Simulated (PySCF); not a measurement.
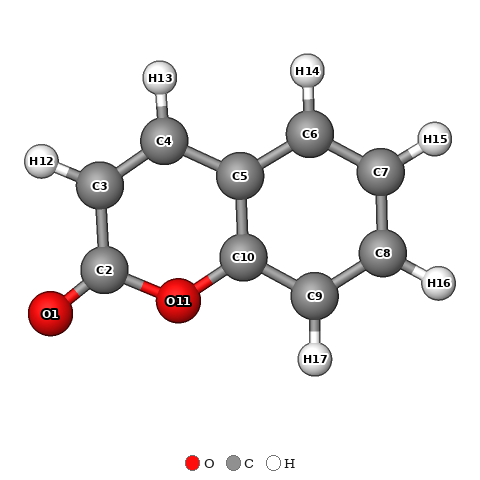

Geometry used (C₉H₆O₂, SMILES O=c1ccc2ccccc2o1).

GIAO shifts, PBE0/pcSseg-1 (IEF-PCM chloroform) with PySCF 2.14.0, at a PBE0-D3(BJ)/def2-SVP geometry (no frequency check), against TMS for ¹³C, TMS for ¹H and H₂O for ¹⁷O computed at the same level (¹⁷O: a single water molecule, while the usual scale starts at liquid water and gives values some tens of ppm lower). fully decoupled, line heights follow the number of nuclei, widths are arbitrary (no quadrupolar broadening); values of one conformer, averaged over methyl-type rotors and exact or near symmetry.

How many ¹³C lines appear, and where?

Answer. 9 signals.


| δ (ppm) | nuclei | atoms |
| --- | --- | --- |
| 162.2 | 1 | C2 |
| 160.4 | 1 | C10 |
| 153.0 | 1 | C4 |
| 139.7 | 1 | C8 |
| 135.2 | 1 | C6 |
| 130.4 | 1 | C7 |
| 123.1 | 1 | C9 |
| 122.9 | 1 | C5 |
| 122.5 | 1 | C3 |

The order of signals that lie close, as those under 2 ppm apart, is within the error of the method.

How many ¹H lines appear, and where?

Answer. 6 signals.


```
δ (ppm)  nuclei  atoms
   8.00       1    H13
   7.89       1    H16
   7.78       1    H14
   7.64       1    H17
   7.59       1    H15
   6.48       1    H12
```

The order of signals that lie close, as those under 0.08 ppm apart, is within the error of the method.

Predict the ¹⁷O spectrum.

Answer. 2 signals.


```csv
δ (ppm),nuclei,atoms
404.9,1,O1
283.9,1,O11
```

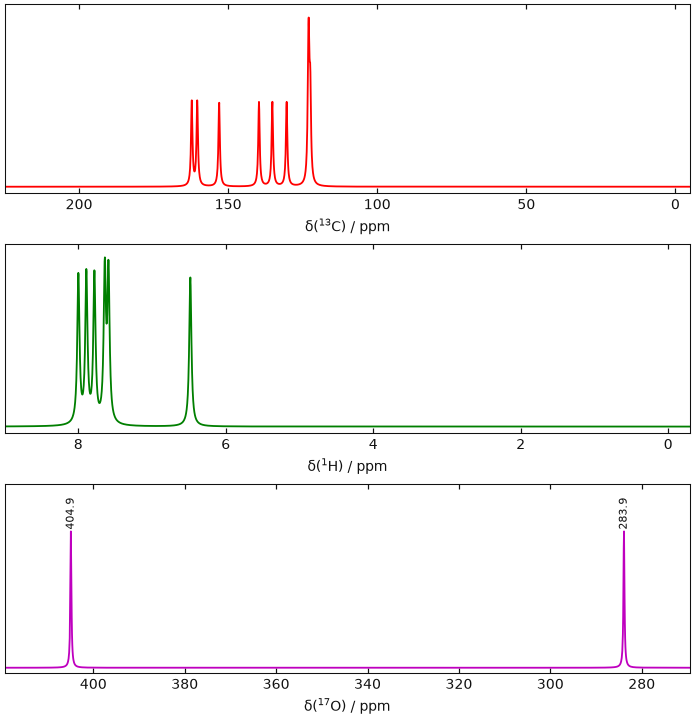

Cost: the PBE0/pcSseg-1 NMR shielding run behind this (17 atoms in its input) needed 95 s on one thread (processor not recorded).
